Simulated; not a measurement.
```sh
dft run in.yaml --threads 2 --pin off --events-out ev --progress --plain --max-ram 4352MiB
```

```yaml
crystal:
  periodic: [false, false, false]
  atoms:
    - {symbol: C, position_ang: [-1.770171, 0.341550, 1.431060]}
    - {symbol: N, position_ang: [-0.722840, 0.407925, 0.871324]}
    - {symbol: B, position_ang: [0.507704, 0.566476, 0.279986]}
    - {symbol: C, position_ang: [0.897579, -0.671793, -0.970739]}
    - {symbol: H, position_ang: [1.198430, -0.855996, 0.102809]}
    - {symbol: H, position_ang: [1.368311, 1.357859, 0.427793]}
    - {symbol: H, position_ang: [1.842023, -0.657794, -1.513865]}
    - {symbol: H, position_ang: [0.385299, 0.286229, -1.281693]}
    - {symbol: H, position_ang: [0.201709, -1.471677, -1.222026]}
basis:
  gaussian: {orbitals: def2-TZVPP}
total_charge: 1
hamiltonian: {xc: pbe, dispersion: d4}
```

What structure does this define?

Formula C₂H₅BN⁺. The point group is Cs. Coordination, clear cases only: 1 N linear; 1 B trigonal planar.

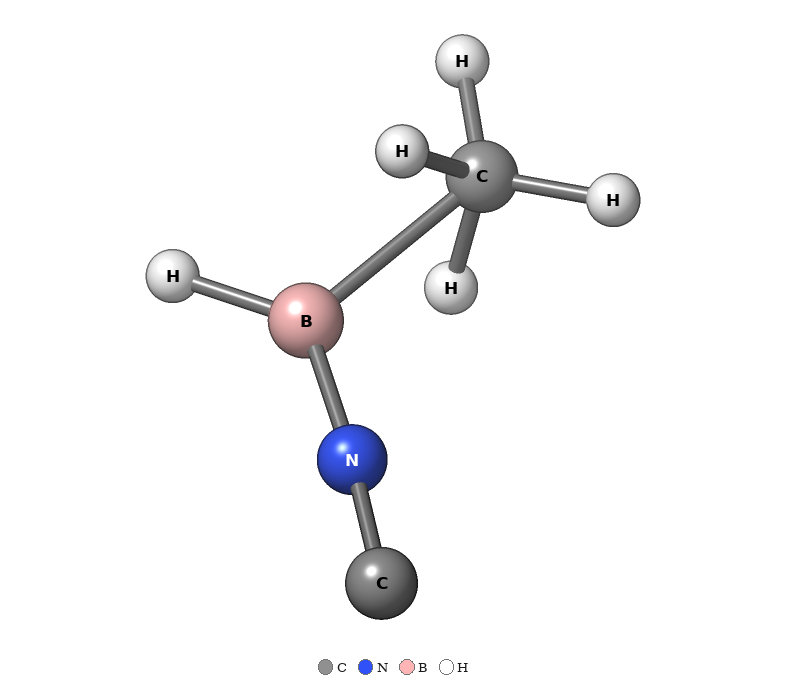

Cost: a run of the PBE-D4/def2-TZVPP calculation behind this (9 atoms in its input) needed 2.1 s of wall time on 2 threads of Intel Xeon Platinum 8175M. The host was shared, and the program was a development build.
